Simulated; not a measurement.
**Molecular dynamics of ZnPH$_{4}$ClO (part 1 of 3)**

ZnPH$_{4}$ClO, computed with RKS PBE0-D4/def2-SVP.

It belongs to a series of runs on one base structure; here: dynamics from the highest image of the converged band. Figures and captions count atoms from 1; the log counts them from 0 in places.

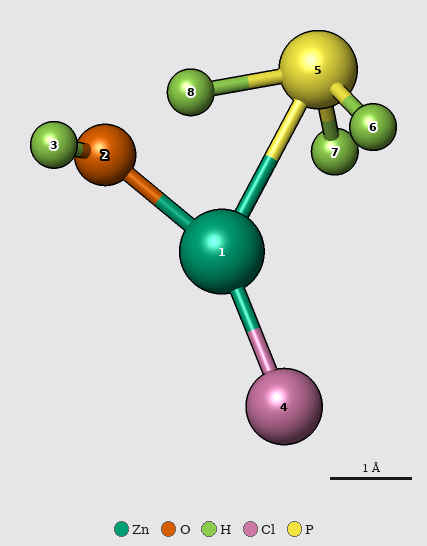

*The structure as given in the input (ball-and-stick view, seen at a tilt; atoms are numbered from 1 in the order of the input). Sticks mark near contacts.*

### Input file
```yaml
crystal:
  periodic: [false, false, false]
  atoms:
    - { symbol: Zn, position_ang: [0.457102, 0.00894, 0.06117] }
    - { symbol: O, position_ang: [-0.168754, 0.372556, 1.812078] }
    - { symbol: H, position_ang: [-0.739704, -0.214985, 2.324952] }
    - { symbol: Cl, position_ang: [0.092581, -0.58532, -1.941784] }
    - { symbol: P, position_ang: [2.713686, 0.53399, 1.345328] }
    - { symbol: H, position_ang: [2.806022, -0.637292, 0.520229] }
    - { symbol: H, position_ang: [2.495895, 1.419978, 0.237144] }
    - { symbol: H, position_ang: [1.163675, 0.410735, 1.934684] }
basis:
  gaussian: { orbitals: def2-SVP }
hamiltonian:
  xc: pbe0
  dispersion: d4
md:
  timestep: 0.5
  n_steps: 200
  ensemble: nve
  temperature: 300.0
  initial_velocities: maxwell_boltzmann
  seed: 8092
```

Run as:
```bash
dft run input.yaml --threads 2 --pin off --max-ram 3072MiB --backend cpu --events-out ev --progress --plain --runs-dir out
```

### Output
```
Engine: dft, aarch64-unknown-linux-gnu
Functional definition: PBE0
  parameter a = 0.25
  parameter kappa = 0.804
  parameter beta = 0.06672455060314922
  exchange = (1 - a)*pbe_x(kappa = kappa, mu = beta*pi^2/3) + a*exact_x
  correlation = pbe_c(beta = beta)
1020 factors; integrals over basis functions are off by at most 3.1e-4 eV
mean field evaluation 1: about -72306.9127 eV, gradient 5.5e1 eV
mean field evaluation 2: about -72292.9787 eV, gradient 1.0e2 eV
mean field evaluation 4: about -72312.1822 eV, gradient 5.8e0 eV
mean field evaluation 8: about -72312.3130 eV, gradient 4.2e-2 eV
mean field evaluation 16: about -72312.3130 eV, gradient 8.3e-6 eV
mean field -72312.31298607 eV, -2657.4284871917 hartree, gradient 8.3e-6 eV, S^2 0.000000; 0 other end points of the search recorded, 0 dependent functions left out
the calculation of the forces begins
reference -72312.31301671 eV, -2657.4284883179 hartree; 37, 37 occupied and 64, 64 virtual orbitals, 1020 factors
md step     0: t =     0.00 fs  T =   300.0 K  F+E_penalty+E_count = -72312.46942825 eV  E_kin = 0.232668 eV  conserved = -72312.23676025 eV  (27 SCF iters)
these checks for a lower state are left out or cut short: starts, cluster_reference, orbital_swaps, neighbouring_geometries, increment
1020 factors; integrals over basis functions are off by at most 3.2e-4 eV
mean field -72312.31162137 eV, -2657.4284370402 hartree, gradient 1.9e-5 eV, S^2 0.000000; 0 other end points of the search recorded, 0 dependent functions left out
the calculation of the forces begins
reference -72312.31165205 eV, -2657.4284381677 hartree; 37, 37 occupied and 64, 64 virtual orbitals, 1020 factors
md step     1: t =     0.50 fs  T =   298.4 K  F+E_penalty+E_count = -72312.46819192 eV  E_kin = 0.231440 eV  conserved = -72312.23675180 eV  (31 SCF iters)
[... from here on the SCF iterations and repeated set-up lines of each step are left out, up to the last step ...]
md step     2: t =     1.00 fs  T =   293.0 K  F+E_penalty+E_count = -72312.46395302 eV  E_kin = 0.227228 eV  conserved = -72312.23672501 eV  (31 SCF iters)
md step     3: t =     1.50 fs  T =   284.2 K  F+E_penalty+E_count = -72312.45713896 eV  E_kin = 0.220452 eV  conserved = -72312.23668717 eV  (31 SCF iters)
md step     4: t =     2.00 fs  T =   273.0 K  F+E_penalty+E_count = -72312.44835443 eV  E_kin = 0.211708 eV  conserved = -72312.23664609 eV  (31 SCF iters)
md step     5: t =     2.50 fs  T =   260.0 K  F+E_penalty+E_count = -72312.43825774 eV  E_kin = 0.201650 eV  conserved = -72312.23660788 eV  (31 SCF iters)
md step     6: t =     3.00 fs  T =   246.1 K  F+E_penalty+E_count = -72312.42746580 eV  E_kin = 0.190891 eV  conserved = -72312.23657509 eV  (32 SCF iters)
md step     7: t =     3.50 fs  T =   232.1 K  F+E_penalty+E_count = -72312.41651519 eV  E_kin = 0.179969 eV  conserved = -72312.23654643 eV  (32 SCF iters)
md step     8: t =     4.00 fs  T =   218.4 K  F+E_penalty+E_count = -72312.40588060 eV  E_kin = 0.169362 eV  conserved = -72312.23651875 eV  (32 SCF iters)
md step     9: t =     4.50 fs  T =   205.7 K  F+E_penalty+E_count = -72312.39602464 eV  E_kin = 0.159535 eV  conserved = -72312.23648929 eV  (32 SCF iters)
md step    10: t =     5.00 fs  T =   194.7 K  F+E_penalty+E_count = -72312.38743920 eV  E_kin = 0.150981 eV  conserved = -72312.23645850 eV  (32 SCF iters)
md step    11: t =     5.50 fs  T =   185.9 K  F+E_penalty+E_count = -72312.38063740 eV  E_kin = 0.144206 eV  conserved = -72312.23643108 eV  (32 SCF iters)
md step    12: t =     6.00 fs  T =   180.1 K  F+E_penalty+E_count = -72312.37608093 eV  E_kin = 0.139666 eV  conserved = -72312.23641453 eV  (32 SCF iters)
md step    13: t =     6.50 fs  T =   177.5 K  F+E_penalty+E_count = -72312.37406564 eV  E_kin = 0.137650 eV  conserved = -72312.23641542 eV  (32 SCF iters)
md step    14: t =     7.00 fs  T =   178.2 K  F+E_penalty+E_count = -72312.37462262 eV  E_kin = 0.138187 eV  conserved = -72312.23643580 eV  (32 SCF iters)
md step    15: t =     7.50 fs  T =   181.8 K  F+E_penalty+E_count = -72312.37749215 eV  E_kin = 0.141021 eV  conserved = -72312.23647116 eV  (32 SCF iters)
md step    16: t =     8.00 fs  T =   187.8 K  F+E_penalty+E_count = -72312.38219526 eV  E_kin = 0.145684 eV  conserved = -72312.23651157 eV  (32 SCF iters)
md step    17: t =     8.50 fs  T =   195.5 K  F+E_penalty+E_count = -72312.38817874 eV  E_kin = 0.151632 eV  conserved = -72312.23654717 eV  (28 SCF iters)
md step    18: t =     9.00 fs  T =   204.2 K  F+E_penalty+E_count = -72312.39496984 eV  E_kin = 0.158399 eV  conserved = -72312.23657128 eV  (32 SCF iters)
md step    19: t =     9.50 fs  T =   213.7 K  F+E_penalty+E_count = -72312.40228502 eV  E_kin = 0.165704 eV  conserved = -72312.23658095 eV  (32 SCF iters)
md step    20: t =    10.00 fs  T =   223.7 K  F+E_penalty+E_count = -72312.41006894 eV  E_kin = 0.173492 eV  conserved = -72312.23657727 eV  (32 SCF iters)
md step    21: t =    10.50 fs  T =   234.5 K  F+E_penalty+E_count = -72312.41846774 eV  E_kin = 0.181903 eV  conserved = -72312.23656430 eV  (32 SCF iters)
md step    22: t =    11.00 fs  T =   246.5 K  F+E_penalty+E_count = -72312.42775991 eV  E_kin = 0.191213 eV  conserved = -72312.23654736 eV  (32 SCF iters)
md step    23: t =    11.50 fs  T =   260.1 K  F+E_penalty+E_count = -72312.43826869 eV  E_kin = 0.201737 eV  conserved = -72312.23653146 eV  (32 SCF iters)
md step    24: t =    12.00 fs  T =   275.6 K  F+E_penalty+E_count = -72312.45027381 eV  E_kin = 0.213752 eV  conserved = -72312.23652227 eV  (31 SCF iters)
md step    25: t =    12.50 fs  T =   293.2 K  F+E_penalty+E_count = -72312.46392634 eV  E_kin = 0.227401 eV  conserved = -72312.23652490 eV  (32 SCF iters)
md step    26: t =    13.00 fs  T =   312.8 K  F+E_penalty+E_count = -72312.47917645 eV  E_kin = 0.242633 eV  conserved = -72312.23654323 eV  (32 SCF iters)
md step    27: t =    13.50 fs  T =   334.1 K  F+E_penalty+E_count = -72312.49572105 eV  E_kin = 0.259142 eV  conserved = -72312.23657887 eV  (32 SCF iters)
md step    28: t =    14.00 fs  T =   356.3 K  F+E_penalty+E_count = -72312.51298182 eV  E_kin = 0.276351 eV  conserved = -72312.23663128 eV  (32 SCF iters)
md step    29: t =    14.50 fs  T =   378.3 K  F+E_penalty+E_count = -72312.53012010 eV  E_kin = 0.293424 eV  conserved = -72312.23669646 eV  (32 SCF iters)
md step    30: t =    15.00 fs  T =   398.9 K  F+E_penalty+E_count = -72312.54610083 eV  E_kin = 0.309334 eV  conserved = -72312.23676698 eV  (32 SCF iters, 3 dispersion substeps)
md step    31: t =    15.50 fs  T =   416.4 K  F+E_penalty+E_count = -72312.55981180 eV  E_kin = 0.322980 eV  conserved = -72312.23683196 eV  (32 SCF iters, 3 dispersion substeps)
md step    32: t =    16.00 fs  T =   429.8 K  F+E_penalty+E_count = -72312.57023503 eV  E_kin = 0.333356 eV  conserved = -72312.23687859 eV  (32 SCF iters, 3 dispersion substeps)
md step    33: t =    16.50 fs  T =   438.1 K  F+E_penalty+E_count = -72312.57664309 eV  E_kin = 0.339747 eV  conserved = -72312.23689623 eV  (32 SCF iters, 3 dispersion substeps)
md step    34: t =    17.00 fs  T =   440.8 K  F+E_penalty+E_count = -72312.57876600 eV  E_kin = 0.341887 eV  conserved = -72312.23687945 eV  (32 SCF iters, 3 dispersion substeps)
md step    35: t =    17.50 fs  T =   438.5 K  F+E_penalty+E_count = -72312.57687521 eV  E_kin = 0.340045 eV  conserved = -72312.23683061 eV  (28 SCF iters, 3 dispersion substeps)
md step    36: t =    18.00 fs  T =   431.9 K  F+E_penalty+E_count = -72312.57175047 eV  E_kin = 0.334992 eV  conserved = -72312.23675813 eV  (32 SCF iters, 3 dispersion substeps)
md step    37: t =    18.50 fs  T =   422.8 K  F+E_penalty+E_count = -72312.56454355 eV  E_kin = 0.327868 eV  conserved = -72312.23667542 eV  (31 SCF iters, 3 dispersion substeps)
md step    38: t =    19.00 fs  T =   412.6 K  F+E_penalty+E_count = -72312.55657573 eV  E_kin = 0.319981 eV  conserved = -72312.23659430 eV  (31 SCF iters, 3 dispersion substeps)
md step    39: t =    19.50 fs  T =   403.1 K  F+E_penalty+E_count = -72312.54913777 eV  E_kin = 0.312613 eV  conserved = -72312.23652489 eV  (31 SCF iters, 3 dispersion substeps)
md step    40: t =    20.00 fs  T =   395.7 K  F+E_penalty+E_count = -72312.54333165 eV  E_kin = 0.306859 eV  conserved = -72312.23647228 eV  (31 SCF iters, 3 dispersion substeps)
md step    41: t =    20.50 fs  T =   391.4 K  F+E_penalty+E_count = -72312.53998789 eV  E_kin = 0.303551 eV  conserved = -72312.23643690 eV  (31 SCF iters, 3 dispersion substeps)
md step    42: t =    21.00 fs  T =   391.0 K  F+E_penalty+E_count = -72312.53965591 eV  E_kin = 0.303239 eV  conserved = -72312.23641718 eV  (31 SCF iters, 3 dispersion substeps)
md step    43: t =    21.50 fs  T =   394.8 K  F+E_penalty+E_count = -72312.54263679 eV  E_kin = 0.306227 eV  conserved = -72312.23641012 eV  (31 SCF iters, 3 dispersion substeps)
md step    44: t =    22.00 fs  T =   403.1 K  F+E_penalty+E_count = -72312.54902320 eV  E_kin = 0.312607 eV  conserved = -72312.23641646 eV  (31 SCF iters, 3 dispersion substeps)
md step    45: t =    22.50 fs  T =   415.5 K  F+E_penalty+E_count = -72312.55869630 eV  E_kin = 0.322256 eV  conserved = -72312.23644050 eV  (31 SCF iters, 3 dispersion substeps)
md step    46: t =    23.00 fs  T =   431.7 K  F+E_penalty+E_count = -72312.57126632 eV  E_kin = 0.334778 eV  conserved = -72312.23648837 eV  (32 SCF iters, 3 dispersion substeps)
md step    47: t =    23.50 fs  T =   450.5 K  F+E_penalty+E_count = -72312.58598282 eV  E_kin = 0.349418 eV  conserved = -72312.23656529 eV  (32 SCF iters, 3 dispersion substeps)
md step    48: t =    24.00 fs  T =   470.6 K  F+E_penalty+E_count = -72312.60167561 eV  E_kin = 0.365008 eV  conserved = -72312.23666749 eV  (32 SCF iters, 3 dispersion substeps)
md step    49: t =    24.50 fs  T =   490.0 K  F+E_penalty+E_count = -72312.61681669 eV  E_kin = 0.380036 eV  conserved = -72312.23678054 eV  (32 SCF iters, 3 dispersion substeps)
md step    50: t =    25.00 fs  T =   506.6 K  F+E_penalty+E_count = -72312.62974742 eV  E_kin = 0.392867 eV  conserved = -72312.23688011 eV  (32 SCF iters, 3 dispersion substeps)
md step    51: t =    25.50 fs  T =   518.5 K  F+E_penalty+E_count = -72312.63905413 eV  E_kin = 0.402116 eV  conserved = -72312.23693784 eV  (32 SCF iters, 3 dispersion substeps)
md step    52: t =    26.00 fs  T =   524.9 K  F+E_penalty+E_count = -72312.64399565 eV  E_kin = 0.407065 eV  conserved = -72312.23693072 eV  (32 SCF iters, 3 dispersion substeps)
md step    53: t =    26.50 fs  T =   526.0 K  F+E_penalty+E_count = -72312.64483340 eV  E_kin = 0.407981 eV  conserved = -72312.23685276 eV  (28 SCF iters, 3 dispersion substeps)
md step    54: t =    27.00 fs  T =   523.7 K  F+E_penalty+E_count = -72312.64290126 eV  E_kin = 0.406180 eV  conserved = -72312.23672175 eV  (31 SCF iters, 3 dispersion substeps)
md step    55: t =    27.50 fs  T =   520.6 K  F+E_penalty+E_count = -72312.64031180 eV  E_kin = 0.403733 eV  conserved = -72312.23657876 eV  (31 SCF iters, 3 dispersion substeps)
md step    56: t =    28.00 fs  T =   519.4 K  F+E_penalty+E_count = -72312.63931722 eV  E_kin = 0.402841 eV  conserved = -72312.23647631 eV  (32 SCF iters, 3 dispersion substeps)
md step    57: t =    28.50 fs  T =   522.3 K  F+E_penalty+E_count = -72312.64151160 eV  E_kin = 0.405055 eV  conserved = -72312.23645659 eV  (33 SCF iters, 3 dispersion substeps)
md step    58: t =    29.00 fs  T =   529.5 K  F+E_penalty+E_count = -72312.64719262 eV  E_kin = 0.410660 eV  conserved = -72312.23653281 eV  (33 SCF iters, 3 dispersion substeps)
md step    59: t =    29.50 fs  T =   539.6 K  F+E_penalty+E_count = -72312.65517385 eV  E_kin = 0.418493 eV  conserved = -72312.23668062 eV  (33 SCF iters, 3 dispersion substeps)
md step    60: t =    30.00 fs  T =   549.7 K  F+E_penalty+E_count = -72312.66315564 eV  E_kin = 0.426306 eV  conserved = -72312.23684967 eV  (33 SCF iters, 3 dispersion substeps)
md step    61: t =    30.50 fs  T =   556.4 K  F+E_penalty+E_count = -72312.66848763 eV  E_kin = 0.431501 eV  conserved = -72312.23698629 eV  (33 SCF iters, 3 dispersion substeps)
md step    62: t =    31.00 fs  T =   556.9 K  F+E_penalty+E_count = -72312.66898697 eV  E_kin = 0.431932 eV  conserved = -72312.23705522 eV  (33 SCF iters, 3 dispersion substeps)
md step    63: t =    31.50 fs  T =   549.9 K  F+E_penalty+E_count = -72312.66349391 eV  E_kin = 0.426446 eV  conserved = -72312.23704773 eV  (33 SCF iters, 3 dispersion substeps)
md step    64: t =    32.00 fs  T =   535.2 K  F+E_penalty+E_count = -72312.65202648 eV  E_kin = 0.415048 eV  conserved = -72312.23697808 eV  (33 SCF iters, 3 dispersion substeps)
md step    65: t =    32.50 fs  T =   514.1 K  F+E_penalty+E_count = -72312.63559018 eV  E_kin = 0.398720 eV  conserved = -72312.23687018 eV  (33 SCF iters, 3 dispersion substeps)
md step    66: t =    33.00 fs  T =   488.8 K  F+E_penalty+E_count = -72312.61582155 eV  E_kin = 0.379074 eV  conserved = -72312.23674740 eV  (33 SCF iters, 3 dispersion substeps)
md step    67: t =    33.50 fs  T =   461.6 K  F+E_penalty+E_count = -72312.59463231 eV  E_kin = 0.358006 eV  conserved = -72312.23662582 eV  (33 SCF iters, 3 dispersion substeps)
md step    68: t =    34.00 fs  T =   435.1 K  F+E_penalty+E_count = -72312.57394797 eV  E_kin = 0.337432 eV  conserved = -72312.23651565 eV  (33 SCF iters, 3 dispersion substeps)
md step    69: t =    34.50 fs  T =   411.5 K  F+E_penalty+E_count = -72312.55553658 eV  E_kin = 0.319113 eV  conserved = -72312.23642383 eV  (25 SCF iters, 3 dispersion substeps)
md step    70: t =    35.00 fs  T =   392.7 K  F+E_penalty+E_count = -72312.54088289 eV  E_kin = 0.304525 eV  conserved = -72312.23635761 eV  (25 SCF iters, 3 dispersion substeps)
md step    71: t =    35.50 fs  T =   380.0 K  F+E_penalty+E_count = -72312.53106327 eV  E_kin = 0.294738 eV  conserved = -72312.23632482 eV  (29 SCF iters, 3 dispersion substeps)
md step    72: t =    36.00 fs  T =   374.3 K  F+E_penalty+E_count = -72312.52661536 eV  E_kin = 0.290283 eV  conserved = -72312.23633220 eV  (25 SCF iters, 3 dispersion substeps)
md step    73: t =    36.50 fs  T =   375.3 K  F+E_penalty+E_count = -72312.52743025 eV  E_kin = 0.291048 eV  conserved = -72312.23638259 eV  (25 SCF iters, 3 dispersion substeps)
md step    74: t =    37.00 fs  T =   382.0 K  F+E_penalty+E_count = -72312.53271248 eV  E_kin = 0.296240 eV  conserved = -72312.23647206 eV  (25 SCF iters, 3 dispersion substeps)
md step    75: t =    37.50 fs  T =   392.6 K  F+E_penalty+E_count = -72312.54105140 eV  E_kin = 0.304463 eV  conserved = -72312.23658826 eV  (33 SCF iters, 3 dispersion substeps)
md step    76: t =    38.00 fs  T =   404.8 K  F+E_penalty+E_count = -72312.55062807 eV  E_kin = 0.313917 eV  conserved = -72312.23671057 eV  (33 SCF iters, 3 dispersion substeps)
md step    77: t =    38.50 fs  T =   416.1 K  F+E_penalty+E_count = -72312.55955134 eV  E_kin = 0.322739 eV  conserved = -72312.23681261 eV  (33 SCF iters, 3 dispersion substeps)
md step    78: t =    39.00 fs  T =   424.7 K  F+E_penalty+E_count = -72312.56627798 eV  E_kin = 0.329410 eV  conserved = -72312.23686750 eV  (33 SCF iters, 3 dispersion substeps)
md step    79: t =    39.50 fs  T =   429.6 K  F+E_penalty+E_count = -72312.57002966 eV  E_kin = 0.333174 eV  conserved = -72312.23685583 eV  (33 SCF iters, 3 dispersion substeps)
md step    80: t =    40.00 fs  T =   431.1 K  F+E_penalty+E_count = -72312.57108491 eV  E_kin = 0.334312 eV  conserved = -72312.23677311 eV  (33 SCF iters, 3 dispersion substeps)
md step    81: t =    40.50 fs  T =   430.9 K  F+E_penalty+E_count = -72312.57082387 eV  E_kin = 0.334187 eV  conserved = -72312.23663680 eV  (33 SCF iters, 3 dispersion substeps)
md step    82: t =    41.00 fs  T =   431.9 K  F+E_penalty+E_count = -72312.57143868 eV  E_kin = 0.334953 eV  conserved = -72312.23648537 eV  (33 SCF iters, 3 dispersion substeps)
md step    83: t =    41.50 fs  T =   437.0 K  F+E_penalty+E_count = -72312.57532622 eV  E_kin = 0.338957 eV  conserved = -72312.23636911 eV  (33 SCF iters, 3 dispersion substeps)
md step    84: t =    42.00 fs  T =   448.7 K  F+E_penalty+E_count = -72312.58431321 eV  E_kin = 0.347981 eV  conserved = -72312.23633252 eV  (33 SCF iters, 3 dispersion substeps)
md step    85: t =    42.50 fs  T =   467.5 K  F+E_penalty+E_count = -72312.59898065 eV  E_kin = 0.362585 eV  conserved = -72312.23639555 eV  (33 SCF iters, 3 dispersion substeps)
md step    86: t =    43.00 fs  T =   492.3 K  F+E_penalty+E_count = -72312.61836464 eV  E_kin = 0.381821 eV  conserved = -72312.23654408 eV  (33 SCF iters, 3 dispersion substeps)
md step    87: t =    43.50 fs  T =   520.2 K  F+E_penalty+E_count = -72312.64017149 eV  E_kin = 0.403436 eV  conserved = -72312.23673571 eV  (33 SCF iters, 3 dispersion substeps)
md step    88: t =    44.00 fs  T =   547.3 K  F+E_penalty+E_count = -72312.66141632 eV  E_kin = 0.424498 eV  conserved = -72312.23691828 eV  (33 SCF iters, 3 dispersion substeps)
```

Run time: the PBE0-D4/def2-SVP dynamics run behind this (8 atoms in its input) took 17 min (wall time) on 2 threads of Arm Neoverse N1, with a peak memory of 0.23 GiB. The host was shared, and the program was a development build.
